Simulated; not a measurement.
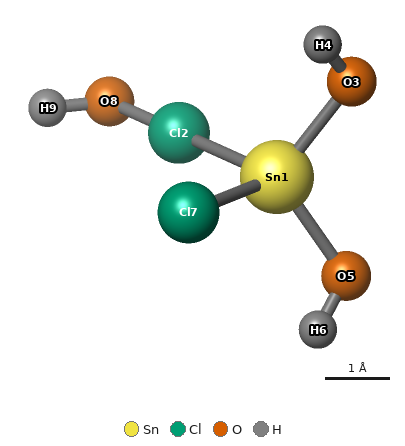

Figure 1. The input geometry (ball-and-stick view, seen at a tilt; atoms are numbered from 1 in the order of the input). Sticks mark near contacts.

SnH3Cl2O3: geometry relaxation (part 1 of 2)

The run: geometry relaxation of SnH3Cl2O3, multiplicity 2. Method and program: UKS PBE/def2-SVP.

The run did not end well. The input holds or restrains some coordinates. It belongs to a series of runs on one base structure; here: pulled along the bonds that form and break, towards end A.

The input:
```yaml
crystal:
  periodic: [false, false, false]
  atoms:
    - { symbol: Sn, position_ang: [0.0, 0.0, 0.0] }
    - { symbol: Cl, position_ang: [0.0, 0.0, 2.66] }
    - { symbol: O, position_ang: [1.8483, 0.0, -0.6527] }
    - { symbol: H, position_ang: [2.1646, -0.9521, -0.7693] }
    - { symbol: O, position_ang: [-0.9232, 1.5994, -0.6527] }
    - { symbol: H, position_ang: [-1.881, 1.3686, -0.8751] }
    - { symbol: Cl, position_ang: [-1.1351, -1.9666, -0.8025] }
    - { symbol: O, position_ang: [0.0, 0.0, 4.55] }
    - { symbol: H, position_ang: [-0.5144, -0.8011, 4.8871] }
magnetization:
  spin_polarized: true
  initial_magnetization: 1
basis:
  gaussian: { orbitals: def2-SVP }
hamiltonian:
  xc: pbe
relax:
  f_tol: 0.15
  max_steps: 25
  restrain:
    - { distance: [1, 7], at: 2.79, k: 30.0 }
    - { distance: [0, 1], at: 2.41, k: 30.0 }
output:
  orbitals: {}
```

Launch command:
```bash
dft run input.yaml --threads 4 --pin off --max-ram 5120MiB --backend cpu --events-out ev --progress --plain --runs-dir out
```

The program's output:
```
The last accepted step is kept in [file] (removed where the run ends without a failure and the disk answers)
Engine: dft, aarch64-unknown-linux-gnu
Functional definition: PBE
  parameter kappa = 0.804
  parameter beta = 0.06672455060314922
  exchange = pbe_x(kappa = kappa, mu = beta*pi^2/3)
  correlation = pbe_c(beta = beta)
1284 factors; their error is unknown
mean field evaluation 1: about -37019.9327 eV, gradient 6.6e1 eV
mean field evaluation 2: about -36811.5208 eV, gradient 1.9e2 eV
mean field evaluation 4: about -37023.0578 eV, gradient 4.6e1 eV
mean field evaluation 8: about -37036.8596 eV, gradient 1.9e0 eV
mean field evaluation 16: about -37036.8352 eV, gradient 8.6e-3 eV
mean field evaluation 32: about -37036.6592 eV, gradient 1.7e0 eV
mean field -37036.83515776 eV, -1361.0785875791 hartree, gradient 1.5e-5 eV, S^2 0.756391; 3 other end points of the search recorded, 0 dependent functions left out
the calculation of the forces begins
reference -37036.83520046 eV, -1361.0785891484 hartree; 42, 41 occupied and 77, 78 virtual orbitals, 1284 factors
relax step   1: F+E_penalty+E_count = -37036.83515776 eV  Δ(F+E_penalty+E_count) = +0.000e0 eV  max|allowed force component| = 1.567e0 eV/Å  E_restraint = 13.08750000 eV  max|allowed force component, restraints' pulls added| = 3.557e1 eV/Å  Δτ_max = 0.0000 Å  (80 SCF iters, accepted)
  distance Cl 1 - O 7 = 1.8900 Å
  distance Sn 0 - Cl 1 = 2.6600 Å
these checks for a lower state are left out or cut short: starts, cluster_reference, orbital_swaps, neighbouring_geometries, increment
1284 factors; their error is unknown
mean field -37037.26847302 eV, -1361.0945116213 hartree, gradient 3.0e-7 eV, S^2 0.754213; 0 other end points of the search recorded, 0 dependent functions left out
[... from here on the field's lines of each further geometry are left out, up to the last ...]
relax step   2: F+E_penalty+E_count = -37037.26847302 eV  Δ(F+E_penalty+E_count) = -4.333e-1 eV  max|allowed force component| = 8.382e-1 eV/Å  E_restraint = 4.39186714 eV  max|allowed force component, restraints' pulls added| = 1.786e1 eV/Å  Δτ_max = 0.1950 Å  (107 SCF iters, accepted)
relax step   3: F+E_penalty+E_count = -37037.34951853 eV  Δ(F+E_penalty+E_count) = -8.105e-2 eV  max|allowed force component| = 4.276e-1 eV/Å  E_restraint = 0.60024248 eV  max|allowed force component, restraints' pulls added| = 5.553e0 eV/Å  Δτ_max = 0.1993 Å  (127 SCF iters, accepted)
relax step   4: F+E_penalty+E_count = -37037.35171563 eV  Δ(F+E_penalty+E_count) = -2.197e-3 eV  max|allowed force component| = 6.291e-1 eV/Å  E_restraint = 0.00239048 eV  max|allowed force component, restraints' pulls added| = 6.284e-1 eV/Å  Δτ_max = 0.1994 Å  (145 SCF iters, accepted)
relax step   5: F+E_penalty+E_count = -37037.36104031 eV  Δ(F+E_penalty+E_count) = -9.325e-3 eV  max|allowed force component| = 4.551e-1 eV/Å  E_restraint = 0.00283326 eV  max|allowed force component, restraints' pulls added| = 4.563e-1 eV/Å  Δτ_max = 0.0367 Å  (107 SCF iters, accepted)
relax step   6: F+E_penalty+E_count = -37037.37141963 eV  Δ(F+E_penalty+E_count) = -1.038e-2 eV  max|allowed force component| = 5.378e-1 eV/Å  E_restraint = 0.00451403 eV  max|allowed force component, restraints' pulls added| = 5.378e-1 eV/Å  Δτ_max = 0.1409 Å  (101 SCF iters, accepted)
relax step   7: F+E_penalty+E_count = -37037.39019700 eV  Δ(F+E_penalty+E_count) = -1.878e-2 eV  max|allowed force component| = 3.020e-1 eV/Å  E_restraint = 0.00165280 eV  max|allowed force component, restraints' pulls added| = 1.900e-1 eV/Å  Δτ_max = 0.2000 Å  (102 SCF iters, accepted)
relax step   8: F+E_penalty+E_count = -37037.40252325 eV  Δ(F+E_penalty+E_count) = -1.233e-2 eV  max|allowed force component| = 3.940e-1 eV/Å  E_restraint = 0.00225729 eV  max|allowed force component, restraints' pulls added| = 9.936e-2 eV/Å  Δτ_max = 0.1604 Å  (111 SCF iters, accepted)
relax step   9: F+E_penalty+E_count = -37037.36337554 eV  Δ(F+E_penalty+E_count) = +3.915e-2 eV  max|allowed force component| = 1.052e0 eV/Å  E_restraint = 0.02356684 eV  max|allowed force component, restraints' pulls added| = 1.289e0 eV/Å  Δτ_max = 0.1952 Å  (58 SCF iters, rejected (line search))
relax step  10: F+E_penalty+E_count = -37037.40531517 eV  Δ(F+E_penalty+E_count) = -2.792e-3 eV  max|allowed force component| = 3.133e-1 eV/Å  E_restraint = 0.00179598 eV  max|allowed force component, restraints' pulls added| = 2.120e-1 eV/Å  Δτ_max = 0.0935 Å  (99 SCF iters, accepted)
relax step  11: F+E_penalty+E_count = -37037.41207337 eV  Δ(F+E_penalty+E_count) = -6.758e-3 eV  max|allowed force component| = 2.965e-1 eV/Å  E_restraint = 0.00181686 eV  max|allowed force component, restraints' pulls added| = 8.070e-2 eV/Å  Δτ_max = 0.0997 Å  (81 SCF iters, accepted)
relax step  12: F+E_penalty+E_count = -37037.41477808 eV  Δ(F+E_penalty+E_count) = -2.705e-3 eV  max|allowed force component| = 3.543e-1 eV/Å  E_restraint = 0.00307920 eV  max|allowed force component, restraints' pulls added| = 4.767e-1 eV/Å  Δτ_max = 0.1463 Å  (57 SCF iters, accepted)
relax step  13: F+E_penalty+E_count = -37037.41817159 eV  Δ(F+E_penalty+E_count) = -3.394e-3 eV  max|allowed force component| = 5.385e-1 eV/Å  E_restraint = 0.00148054 eV  max|allowed force component, restraints' pulls added| = 5.420e-1 eV/Å  Δτ_max = 0.0999 Å  (58 SCF iters, accepted)
relax step  14: F+E_penalty+E_count = -37037.42279519 eV  Δ(F+E_penalty+E_count) = -4.624e-3 eV  max|allowed force component| = 3.941e-1 eV/Å  E_restraint = 0.00140638 eV  max|allowed force component, restraints' pulls added| = 4.005e-1 eV/Å  Δτ_max = 0.0580 Å  (61 SCF iters, accepted)
relax step  15: F+E_penalty+E_count = -37037.43270827 eV  Δ(F+E_penalty+E_count) = -9.913e-3 eV  max|allowed force component| = 3.762e-1 eV/Å  E_restraint = 0.00202106 eV  max|allowed force component, restraints' pulls added| = 3.623e-1 eV/Å  Δτ_max = 0.1950 Å  (51 SCF iters, accepted)
relax step  16: F+E_penalty+E_count = -37037.44494641 eV  Δ(F+E_penalty+E_count) = -1.224e-2 eV  max|allowed force component| = 3.667e-1 eV/Å  E_restraint = 0.00181686 eV  max|allowed force component, restraints' pulls added| = 3.266e-1 eV/Å  Δτ_max = 0.1375 Å  (48 SCF iters, accepted)
relax step  17: F+E_penalty+E_count = -37037.46414751 eV  Δ(F+E_penalty+E_count) = -1.920e-2 eV  max|allowed force component| = 4.934e-1 eV/Å  E_restraint = 0.00187431 eV  max|allowed force component, restraints' pulls added| = 4.807e-1 eV/Å  Δτ_max = 0.1907 Å  (47 SCF iters, accepted)
relax step  18: F+E_penalty+E_count = -37037.48941888 eV  Δ(F+E_penalty+E_count) = -2.527e-2 eV  max|allowed force component| = 3.929e-1 eV/Å  E_restraint = 0.02093909 eV  max|allowed force component, restraints' pulls added| = 9.384e-1 eV/Å  Δτ_max = 0.1951 Å  (52 SCF iters, accepted)
relax step  19: F+E_penalty+E_count = -37037.53337971 eV  Δ(F+E_penalty+E_count) = -4.396e-2 eV  max|allowed force component| = 3.093e-1 eV/Å  E_restraint = 0.00349130 eV  max|allowed force component, restraints' pulls added| = 3.903e-1 eV/Å  Δτ_max = 0.2000 Å  (43 SCF iters, accepted)
relax step  20: F+E_penalty+E_count = -37037.58218984 eV  Δ(F+E_penalty+E_count) = -4.881e-2 eV  max|allowed force component| = 2.508e-1 eV/Å  E_restraint = 0.00307579 eV  max|allowed force component, restraints' pulls added| = 4.936e-1 eV/Å  Δτ_max = 0.1943 Å  (44 SCF iters, accepted)
relax step  21: F+E_penalty+E_count = -37037.64430259 eV  Δ(F+E_penalty+E_count) = -6.211e-2 eV  max|allowed force component| = 5.034e-1 eV/Å  E_restraint = 0.00122076 eV  max|allowed force component, restraints' pulls added| = 5.034e-1 eV/Å  Δτ_max = 0.1936 Å  (45 SCF iters, accepted)
relax step  22: F+E_penalty+E_count = -37037.70622868 eV  Δ(F+E_penalty+E_count) = -6.193e-2 eV  max|allowed force component| = 3.755e-1 eV/Å  E_restraint = 0.01386224 eV  max|allowed force component, restraints' pulls added| = 1.073e0 eV/Å  Δτ_max = 0.1977 Å  (43 SCF iters, accepted)
relax step  23: F+E_penalty+E_count = -37037.80327843 eV  Δ(F+E_penalty+E_count) = -9.705e-2 eV  max|allowed force component| = 8.074e-1 eV/Å  E_restraint = 0.00079582 eV  max|allowed force component, restraints' pulls added| = 7.216e-1 eV/Å  Δτ_max = 0.1941 Å  (43 SCF iters, accepted)
the calculation of the forces begins
reference -37037.91184241 eV, -1361.1181550103 hartree; 42, 41 occupied and 77, 78 virtual orbitals, 1284 factors
relax step  24: F+E_penalty+E_count = -37037.91180305 eV  Δ(F+E_penalty+E_count) = -1.085e-1 eV  max|allowed force component| = 1.048e0 eV/Å  E_restraint = 0.00154062 eV  max|allowed force component, restraints' pulls added| = 1.156e0 eV/Å  Δτ_max = 0.1958 Å  (47 SCF iters, accepted)
  distance Cl 1 - O 7 = 2.7980 Å
  distance Sn 0 - Cl 1 = 2.4163 Å
these checks for a lower state are left out or cut short: starts, cluster_reference, orbital_swaps, neighbouring_geometries, increment
1284 factors; their error is unknown
mean field -37038.08874935 eV, -1361.1246562204 hartree, gradient 2.2e-5 eV, S^2 0.752604; 0 other end points of the search recorded, 0 dependent functions left out
the calculation of the forces begins
reference -37038.08878842 eV, -1361.1246576561 hartree; 42, 41 occupied and 77, 78 virtual orbitals, 1284 factors
relax step  25: F+E_penalty+E_count = -37038.08874935 eV  Δ(F+E_penalty+E_count) = -1.769e-1 eV  max|allowed force component| = 5.469e-1 eV/Å  E_restraint = 0.00213757 eV  max|allowed force component, restraints' pulls added| = 5.132e-1 eV/Å  Δτ_max = 0.1960 Å  (48 SCF iters, accepted)
  distance Cl 1 - O 7 = 2.7838 Å
  distance Sn 0 - Cl 1 = 2.4202 Å
```

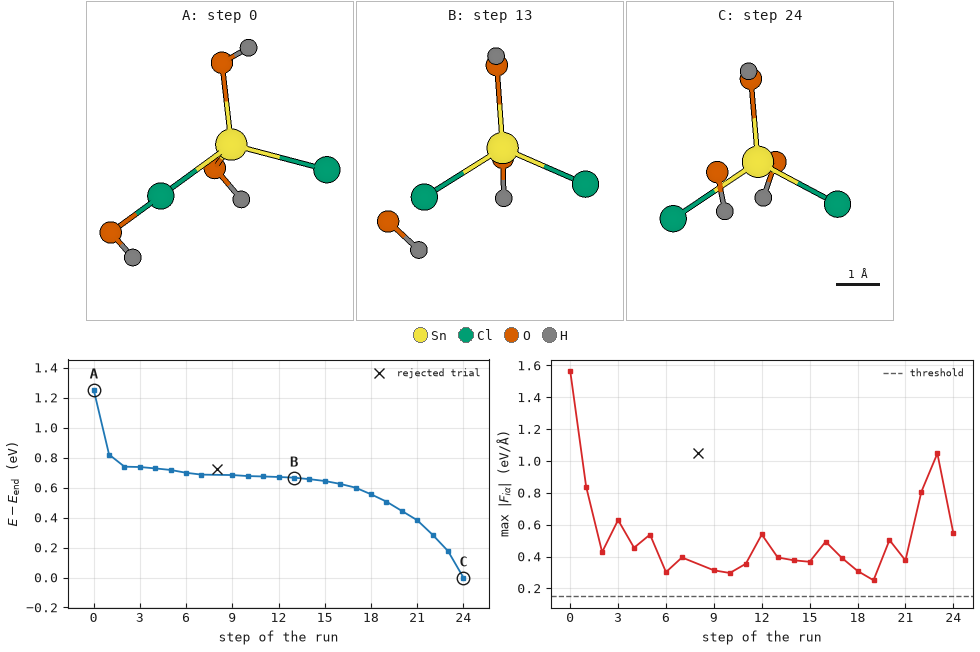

Figure 2. Frames of the restrained relaxation (ball-and-stick view, seen at a tilt) above the curves, on which the letters mark them (the first geometry is step 0 here and step 1 in the log).

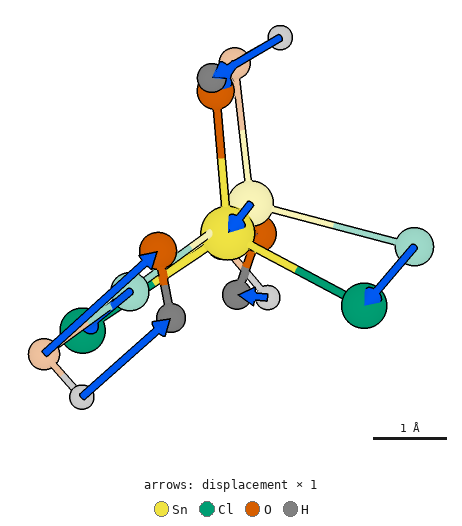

Figure 3. Start (faint) and end (solid) with the displacements as blue arrows, at true length (ball-and-stick view, seen at a tilt). The two geometries are laid on each other by the best rigid fit. The relaxation stopped without meeting its thresholds, so the last structure isn't shown to be converged. O8 moves most after the best rigid fit: 2.15 Å. By element the largest moves are O 2.15 Å, H 1.77 Å, Cl 1.66 Å, Sn 0.59 Å. Among the contacts that change: Cl2–O8 1.890 → 2.784 Å, Sn1–Cl2 2.660 → 2.420 Å, Sn1–Cl7 2.408 → 2.373 Å, Sn1–O3 1.960 → 1.994 Å. Bonds break: Cl2–O8 (1.89 → 2.78 Å). Among the angles that change: O3–Sn1–O5 109.5° → 98.9°, Cl2–Sn1–O5 109.5° → 99.0°, Cl2–Sn1–O3 109.4° → 118.9°. After 24 geometry steps the energy has fallen by 1.254 eV. Largest force component: 1.6 eV/Å at the start, 0.55 eV/Å at the end. The line search rejected the trial step at point 8 (counted from 0) and went back. (Atoms are counted from 1 in the order of the input.)

Timing: the PBE/def2-SVP relaxation behind this (9 atoms in its input) lasted 2.2 min of wall time on 4 threads of Arm Neoverse V1, with a peak memory of 0.31 GiB. The host was shared with other jobs. The program was a development build.
